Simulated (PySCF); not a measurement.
## Run report: C$_{10}$H$_{10}$F$_{4}$N$_{2}$Zr, geometry relaxation (part 2 of 2)

C$_{10}$H$_{10}$F$_{4}$N$_{2}$Zr (trans-Zr(py)2F4); PBE0-D3(BJ)/def2-SVP geometry optimisation, gas phase (PySCF 2.14.0). It belongs to a series of runs on one base structure; here: trans, py.

### Trajectory as extended XYZ, continued
```
27
Properties=species:S:1:pos:R:3:forces:R:3 step=7 energy=-25626.99691
Zr    0.0962   -0.0853   -0.0027   -0.0966   0.0354  -0.0126
N     0.0058   -0.0194    2.3496    0.0493  -0.0395   0.0377
C     0.9554    0.6228    3.0375   -0.0300   0.0038  -0.0065
C     0.9519    0.6714    4.4258    0.0385   0.0060   0.0263
C    -0.0745    0.0309    5.1164   -0.0041  -0.0088  -0.0495
C    -1.0615   -0.6340    4.3925    0.0028   0.0259   0.0031
C    -0.9834   -0.6354    3.0048   -0.0381  -0.0214  -0.0445
H     1.7370    1.1098    2.4482    0.0150   0.0092  -0.0038
H     1.7476    1.2042    4.9483   -0.0026   0.0023   0.0247
H    -0.1068    0.0483    6.2082    0.0103   0.0112   0.0049
H    -1.8870   -1.1440    4.8913    0.0017  -0.0099  -0.0059
H    -1.7322   -1.1366    2.3851   -0.0022  -0.0023  -0.0020
N     0.0153   -0.0262   -2.3512    0.0571  -0.0370   0.0327
C    -0.6183    0.9759   -2.9682    0.0230  -0.0544  -0.0560
C    -0.6663    1.0566   -4.3542    0.0351  -0.0592   0.0091
C    -0.0410    0.0596   -5.1012   -0.0143   0.0469  -0.1943
C     0.6157   -0.9848   -4.4560   -0.1375   0.1737   0.1628
C     0.6195   -0.9809   -3.0661    0.0513  -0.1048   0.0509
H    -1.0879    1.7237   -2.3232    0.0098   0.0043   0.0044
H    -1.1848    1.8867   -4.8357   -0.0040   0.0019  -0.0083
H    -0.0644    0.1004   -6.1925   -0.0108   0.0010  -0.0277
H     1.1096   -1.7857   -5.0075    0.0132   0.0137  -0.0012
H     1.1194   -1.7685   -2.4951    0.0023  -0.0032   0.0164
F     2.0076    0.1761   -0.3309    0.0032  -0.0161   0.0127
F    -1.8303   -0.3542   -0.2336    0.0010  -0.0258   0.0137
F    -0.1646    1.8412    0.2262    0.0108   0.0471   0.0022
F     0.3693   -1.9983    0.3046    0.0159  -0.0001   0.0108
27
Properties=species:S:1:pos:R:3:forces:R:3 step=8 energy=-25627.00081
Zr    0.1005   -0.0847    0.0008   -0.0250   0.0883   0.0030
N     0.0182   -0.0165    2.3535    0.0440  -0.0178  -0.0648
C     0.9627    0.6267    3.0487   -0.0162   0.0445  -0.0640
C     0.9507    0.6778    4.4370   -0.0161  -0.0787  -0.0290
C    -0.0826    0.0333    5.1126    0.0030   0.0116   0.0330
C    -1.0626   -0.6318    4.3802   -0.0841  -0.0436   0.0318
C    -0.9786   -0.6372    2.9932    0.0918   0.0722   0.0602
H     1.7469    1.1187    2.4646   -0.0190  -0.0283   0.0028
H     1.7432    1.2046    4.9698   -0.0074   0.0208   0.0104
H    -0.1251    0.0499    6.2046   -0.0025  -0.0013  -0.0087
H    -1.8901   -1.1437    4.8738    0.0024  -0.0043   0.0093
H    -1.7221   -1.1398    2.3679    0.0157   0.0099  -0.0080
N     0.0237   -0.0362   -2.3503    0.0148  -0.0060   0.0667
C    -0.6128    0.9682   -2.9616    0.0491  -0.0793  -0.0631
C    -0.6727    1.0537   -4.3473   -0.0334   0.0587  -0.0473
C    -0.0552    0.0652   -5.1105   -0.0116   0.0166   0.0151
C     0.6021   -0.9775   -4.4628    0.0174  -0.0238  -0.0041
C     0.6208   -0.9891   -3.0732   -0.0320   0.0019  -0.0051
H    -1.0748    1.7166   -2.3122    0.0031   0.0068   0.0069
H    -1.1967    1.8876   -4.8175    0.0009  -0.0026   0.0052
H    -0.0865    0.1088   -6.2022   -0.0015  -0.0045   0.0145
H     1.0976   -1.7748   -5.0203   -0.0094   0.0191   0.0087
H     1.1209   -1.7841   -2.5129    0.0106   0.0082   0.0101
F     2.0128    0.1678   -0.3247    0.0053  -0.0043   0.0055
F    -1.8254   -0.3644   -0.2253    0.0030  -0.0158   0.0143
F    -0.1522    1.8494    0.2142    0.0028  -0.0543  -0.0044
F     0.3849   -1.9942    0.3203   -0.0059   0.0060   0.0014
27
Properties=species:S:1:pos:R:3:forces:R:3 step=9 energy=-25627.00158
Zr    0.1017   -0.0836    0.0020   -0.0088   0.0393  -0.0195
N     0.0244   -0.0148    2.3522    0.0222  -0.0108   0.0199
C     0.9665    0.6285    3.0494   -0.0001   0.0329  -0.0110
C     0.9510    0.6755    4.4382   -0.0127  -0.0495  -0.0376
C    -0.0843    0.0317    5.1112   -0.0176  -0.0036   0.0750
C    -1.0657   -0.6338    4.3804    0.0490   0.0276  -0.0394
C    -0.9716   -0.6343    2.9937   -0.0381  -0.0167  -0.0092
H     1.7508    1.1202    2.4675    0.0145  -0.0044  -0.0098
H     1.7408    1.2027    4.9756   -0.0132   0.0104  -0.0037
H    -0.1270    0.0495    6.2027    0.0003  -0.0012   0.0125
H    -1.8938   -1.1476    4.8710    0.0040   0.0031  -0.0004
H    -1.7121   -1.1358    2.3642   -0.0003  -0.0006  -0.0031
N     0.0238   -0.0368   -2.3493    0.0024   0.0176  -0.0366
C    -0.6107    0.9651   -2.9671   -0.0409   0.0775   0.0695
C    -0.6785    1.0577   -4.3521    0.0582  -0.0914   0.0386
C    -0.0613    0.0653   -5.1102   -0.0093   0.0090  -0.0316
C     0.5976   -0.9765   -4.4614    0.0075  -0.0116  -0.0062
C     0.6195   -0.9901   -3.0720   -0.0183  -0.0079  -0.0181
H    -1.0687    1.7157   -2.3169   -0.0029   0.0038   0.0038
H    -1.2033    1.8921   -4.8198    0.0021  -0.0039   0.0082
H    -0.0938    0.1041   -6.2016    0.0051  -0.0080  -0.0094
H     1.0926   -1.7724   -5.0195    0.0004  -0.0026  -0.0103
H     1.1214   -1.7845   -2.5119    0.0061   0.0078  -0.0019
F     2.0144    0.1689   -0.3232    0.0047  -0.0038   0.0030
F    -1.8238   -0.3680   -0.2201   -0.0034  -0.0137   0.0124
F    -0.1510    1.8477    0.2137   -0.0075   0.0065   0.0039
F     0.3886   -1.9922    0.3238   -0.0034  -0.0057   0.0010
27
Properties=species:S:1:pos:R:3:forces:R:3 step=10 energy=-25627.00194
Zr    0.1008   -0.0821    0.0014   -0.0039  -0.0038  -0.0268
N     0.0254   -0.0145    2.3500    0.0059  -0.0121   0.0318
C     0.9668    0.6288    3.0470   -0.0204  -0.0032   0.0392
C     0.9498    0.6717    4.4361    0.0587   0.0260   0.0417
C    -0.0826    0.0303    5.1167   -0.0072  -0.0072  -0.0836
C    -1.0623   -0.6331    4.3814    0.0111   0.0025   0.0030
C    -0.9692   -0.6330    2.9944   -0.0494  -0.0274  -0.0164
H     1.7515    1.1199    2.4656    0.0241   0.0080  -0.0032
H     1.7391    1.2009    4.9723   -0.0013   0.0092  -0.0068
H    -0.1237    0.0482    6.2082    0.0034  -0.0001   0.0005
H    -1.8906   -1.1476    4.8706   -0.0071  -0.0025  -0.0058
H    -1.7102   -1.1340    2.3652   -0.0077  -0.0055   0.0069
N     0.0217   -0.0346   -2.3488    0.0113   0.0073  -0.0171
C    -0.6125    0.9683   -2.9648    0.0133  -0.0097  -0.0061
C    -0.6762    1.0532   -4.3505   -0.0211   0.0302  -0.0218
C    -0.0622    0.0628   -5.1137    0.0031  -0.0052   0.0701
C     0.5966   -0.9774   -4.4624   -0.0023  -0.0046  -0.0073
C     0.6170   -0.9877   -3.0728   -0.0019  -0.0191   0.0098
H    -1.0699    1.7211   -2.3164    0.0000  -0.0055  -0.0079
H    -1.2004    1.8874   -4.8184   -0.0085   0.0128  -0.0062
H    -0.0959    0.1011   -6.2049   -0.0009   0.0033  -0.0032
H     1.0916   -1.7738   -5.0190    0.0105  -0.0180  -0.0067
H     1.1203   -1.7804   -2.5115    0.0029   0.0020  -0.0061
F     2.0133    0.1718   -0.3249    0.0038  -0.0019   0.0053
F    -1.8247   -0.3690   -0.2177   -0.0055  -0.0113   0.0096
F    -0.1543    1.8469    0.2154   -0.0108   0.0439   0.0048
F     0.3883   -1.9908    0.3220   -0.0001  -0.0080   0.0023
27
Properties=species:S:1:pos:R:3:forces:R:3 step=11 energy=-25627.00263
Zr    0.1011   -0.0818    0.0016   -0.0077   0.0347  -0.0129
N     0.0257   -0.0144    2.3509    0.0089  -0.0082  -0.0091
C     0.9677    0.6294    3.0473   -0.0021   0.0068  -0.0016
C     0.9526    0.6738    4.4361   -0.0015  -0.0171   0.0075
C    -0.0814    0.0302    5.1124    0.0059   0.0057  -0.0052
C    -1.0617   -0.6336    4.3787   -0.0059  -0.0052   0.0052
C    -0.9706   -0.6343    2.9920    0.0050   0.0077   0.0037
H     1.7530    1.1205    2.4651   -0.0027  -0.0079   0.0029
H     1.7415    1.2032    4.9726   -0.0030   0.0075  -0.0006
H    -0.1235    0.0470    6.2042    0.0008  -0.0009  -0.0027
H    -1.8899   -1.1476    4.8689    0.0004   0.0001   0.0007
H    -1.7118   -1.1353    2.3630    0.0019   0.0009  -0.0012
N     0.0222   -0.0355   -2.3488    0.0117   0.0043   0.0016
C    -0.6125    0.9681   -2.9631    0.0062  -0.0069  -0.0091
C    -0.6780    1.0545   -4.3487   -0.0077   0.0111  -0.0035
C    -0.0639    0.0630   -5.1101    0.0003  -0.0001  -0.0042
C     0.5956   -0.9787   -4.4622   -0.0015  -0.0014   0.0063
C     0.6169   -0.9891   -3.0726   -0.0036  -0.0159   0.0041
H    -1.0694    1.7199   -2.3136   -0.0005   0.0004   0.0001
H    -1.2024    1.8890   -4.8167    0.0005  -0.0014  -0.0002
H    -0.0981    0.1021   -6.2016   -0.0009   0.0010   0.0024
H     1.0904   -1.7751   -5.0202   -0.0034   0.0028   0.0028
H     1.1204   -1.7818   -2.5118    0.0035   0.0007   0.0011
F     2.0137    0.1719   -0.3241   -0.0006  -0.0011   0.0057
F    -1.8247   -0.3703   -0.2163    0.0030  -0.0099   0.0100
F    -0.1552    1.8498    0.2139   -0.0041  -0.0108  -0.0016
F     0.3897   -1.9904    0.3237   -0.0030   0.0031  -0.0023
27
Properties=species:S:1:pos:R:3:forces:R:3 step=12 energy=-25627.00278
Zr    0.1011   -0.0808    0.0016   -0.0029   0.0268  -0.0137
N     0.0279   -0.0138    2.3506    0.0044  -0.0038  -0.0010
C     0.9694    0.6300    3.0477    0.0005   0.0005  -0.0008
C     0.9542    0.6733    4.4366    0.0004  -0.0087   0.0009
C    -0.0798    0.0292    5.1120   -0.0003   0.0011   0.0043
C    -1.0601   -0.6344    4.3781    0.0014  -0.0005  -0.0012
C    -0.9685   -0.6338    2.9914   -0.0007   0.0014   0.0008
H     1.7549    1.1209    2.4660    0.0012  -0.0033  -0.0001
H     1.7423    1.2034    4.9735   -0.0025   0.0043  -0.0011
H    -0.1218    0.0453    6.2037    0.0002  -0.0008   0.0002
H    -1.8884   -1.1486    4.8679    0.0007   0.0002   0.0004
H    -1.7095   -1.1343    2.3617    0.0006   0.0003  -0.0006
N     0.0216   -0.0350   -2.3490    0.0097   0.0077   0.0006
C    -0.6129    0.9685   -2.9638    0.0002   0.0011   0.0021
C    -0.6801    1.0547   -4.3493    0.0008  -0.0025   0.0024
C    -0.0669    0.0623   -5.1102    0.0006  -0.0002  -0.0037
C     0.5928   -0.9791   -4.4618    0.0009  -0.0040  -0.0016
C     0.6156   -0.9894   -3.0724   -0.0062  -0.0073   0.0029
H    -1.0690    1.7209   -2.3143    0.0000  -0.0006   0.0007
H    -1.2046    1.8892   -4.8172    0.0002  -0.0010  -0.0001
H    -0.1017    0.1005   -6.2016   -0.0002   0.0000   0.0002
H     1.0873   -1.7756   -5.0199   -0.0024  -0.0005  -0.0003
H     1.1198   -1.7817   -2.5117    0.0010   0.0012   0.0002
F     2.0138    0.1736   -0.3229    0.0013   0.0003   0.0041
F    -1.8244   -0.3723   -0.2137   -0.0011  -0.0088   0.0087
F    -0.1569    1.8503    0.2129   -0.0061  -0.0014  -0.0009
F     0.3913   -1.9889    0.3244   -0.0019  -0.0014  -0.0033
27
Properties=species:S:1:pos:R:3:forces:R:3 step=13 energy=-25627.00310
Zr    0.1009   -0.0767    0.0015    0.0038   0.0128  -0.0069
N     0.0347   -0.0118    2.3500   -0.0083   0.0073   0.0099
C     0.9753    0.6318    3.0482    0.0100  -0.0170   0.0022
C     0.9605    0.6717    4.4373   -0.0036   0.0107  -0.0085
C    -0.0729    0.0256    5.1114   -0.0048  -0.0041   0.0116
C    -1.0533   -0.6369    4.3765    0.0087   0.0053  -0.0064
C    -0.9619   -0.6327    2.9899   -0.0040  -0.0079  -0.0041
H     1.7614    1.1223    2.4674    0.0033   0.0050  -0.0026
H     1.7464    1.2042    4.9750    0.0012  -0.0048  -0.0007
H    -0.1144    0.0392    6.2031   -0.0006   0.0002   0.0030
H    -1.8814   -1.1524    4.8654    0.0010  -0.0001   0.0000
H    -1.7027   -1.1316    2.3588   -0.0015  -0.0005   0.0005
N     0.0187   -0.0323   -2.3491    0.0098   0.0060  -0.0075
C    -0.6155    0.9706   -2.9653   -0.0090   0.0118   0.0128
C    -0.6865    1.0542   -4.3508    0.0078  -0.0138   0.0089
C    -0.0765    0.0589   -5.1105    0.0021  -0.0017  -0.0013
C     0.5837   -0.9816   -4.4610    0.0023  -0.0028  -0.0053
C     0.6098   -0.9892   -3.0717   -0.0025   0.0005   0.0045
H    -1.0686    1.7254   -2.3164    0.0002  -0.0008   0.0005
H    -1.2107    1.8885   -4.8192   -0.0005  -0.0002   0.0000
H    -0.1137    0.0943   -6.2019    0.0000  -0.0004  -0.0027
H     1.0767   -1.7793   -5.0186   -0.0023  -0.0046  -0.0018
H     1.1160   -1.7798   -2.5103   -0.0045  -0.0014  -0.0016
F     2.0138    0.1811   -0.3198    0.0005   0.0048   0.0017
F    -1.8243   -0.3786   -0.2045   -0.0026  -0.0042   0.0053
F    -0.1644    1.8534    0.2105   -0.0073   0.0040  -0.0028
F     0.3964   -1.9839    0.3248    0.0009  -0.0040  -0.0086
```

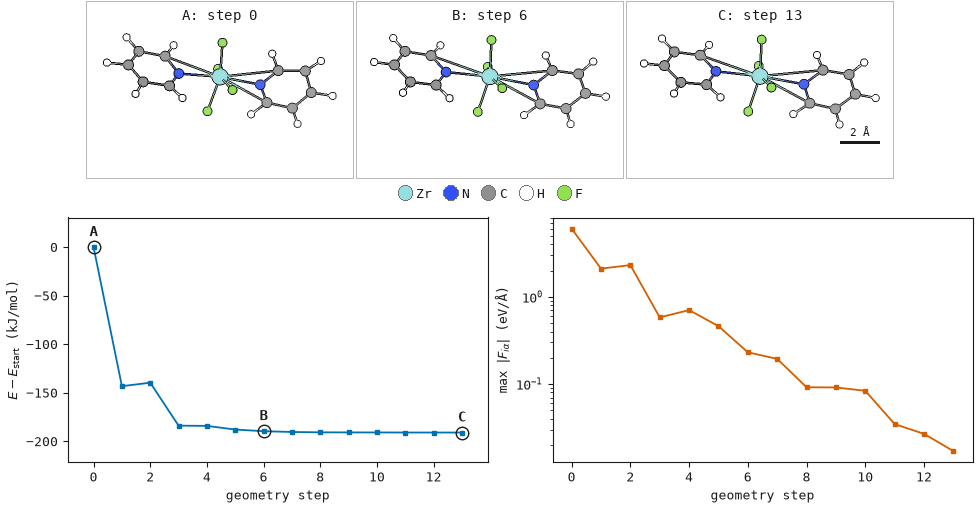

**Figure 1.** Frames of the relaxation (ball-and-stick view, seen at a tilt) above the curves, on which the letters mark them (steps are counted from 0).

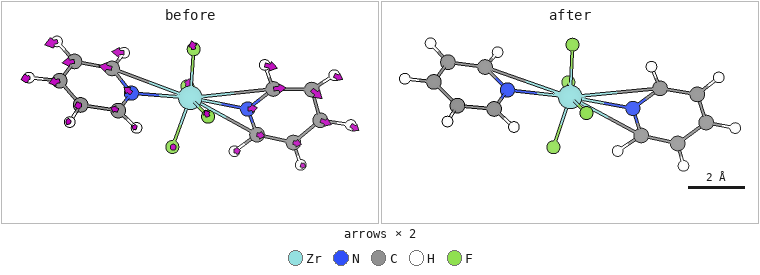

**Figure 2.** Before (left) and after (right) the relaxation, at one scale (ball-and-stick view, seen at a tilt). The pink arrows give the displacements, magnified 2 times. Over 13 geometry steps the energy falls by 190.9 kJ/mol. The largest force component goes from 6.1 to 0.017 eV/Å. The largest move after the best rigid fit is that of H22, 0.27 Å. Largest moves by element: H 0.27 Å, C 0.26 Å, N 0.19 Å, F 0.18 Å, Zr 0.03 Å. Distances before and after: Zr1–C3 3.000 → 3.248 Å, Zr1–C18 3.007 → 3.246 Å, Zr1–N2 2.159 → 2.350 Å, Zr1–C7 3.051 → 3.220 Å. Among the angles that change: C3–C4–H9 131.5° → 119.9°, C3–C4–C5 109.9° → 118.6°, C4–C3–H8 113.1° → 121.7°. (Atoms are counted from 1 in the order of the input.)

### Summary

| quantity | value |
| --- | --- |
| outcome | converged |
| total energy | −941.775001 hartree |
| dipole moment | 0.55 D |
| point group | C1 |
| hardware | 2 CPU threads, shared host |
| wall time | 6.5 min (CPU time 16 min) |
| peak memory | 3 GiB |

Hardware: 2 threads of AMD EPYC 9R45. The machine was shared with other jobs.
